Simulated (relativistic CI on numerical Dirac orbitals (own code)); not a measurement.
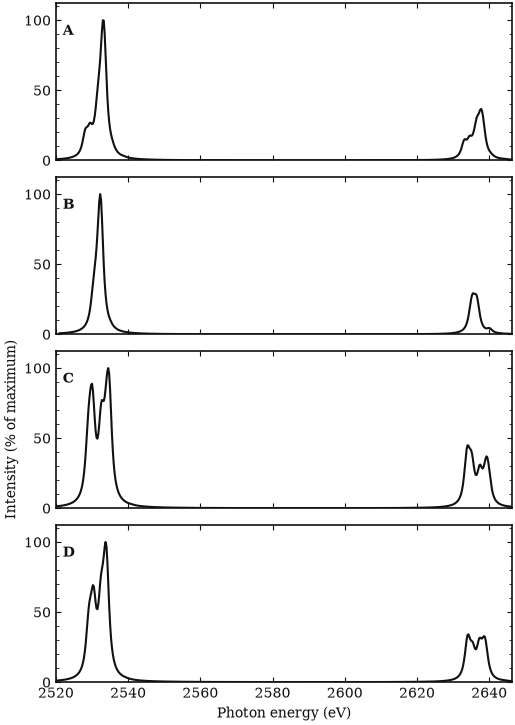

L₂,₃ X-ray absorption of Mo⁵⁺, [Kr] 4d, in 4 environments. Multiplet model: relativistic Dirac–Coulomb–Breit theory, one configuration a step, Slater integrals scaled by 0.8, 80 K, Voigt broadening (Lorentzian 1.6 eV, Gaussian 0.5 eV full widths), computed with a radial Dirac CI code.

(1) a field of D4h symmetry with 10Dq = 39,950, Ds = 150, Dt = 910 cm⁻¹
(2) no crystal field (free ion)
(3) a field of Oh symmetry with 10Dq = 28,150 cm⁻¹
(4) a field of Td symmetry with 10Dq = −27,600 cm⁻¹

### Which panel belongs to which field?

A is (4), maxima at 2529.5 eV (27), 2533.1 eV (100) and 2637.7 eV (37); B is (2), maxima at 2532.3 eV (100) and 2635.6 eV (29); C is (1), maxima at 2529.9 eV (89), 2532.8 eV (77), 2534.5 eV (100), 2634.1 eV (45), 2637.5 eV (31) and 2639.3 eV (37); D is (3), maxima at 2530.3 eV (69), 2533.8 eV (100), 2634.2 eV (34), 2637.5 eV (32) and 2638.6 eV (33) (heights in % of each maximum). The ground-state spin is S = 0.50 in all.

Note: free-ion energies, so absolute edge positions are off by a few eV from solids.
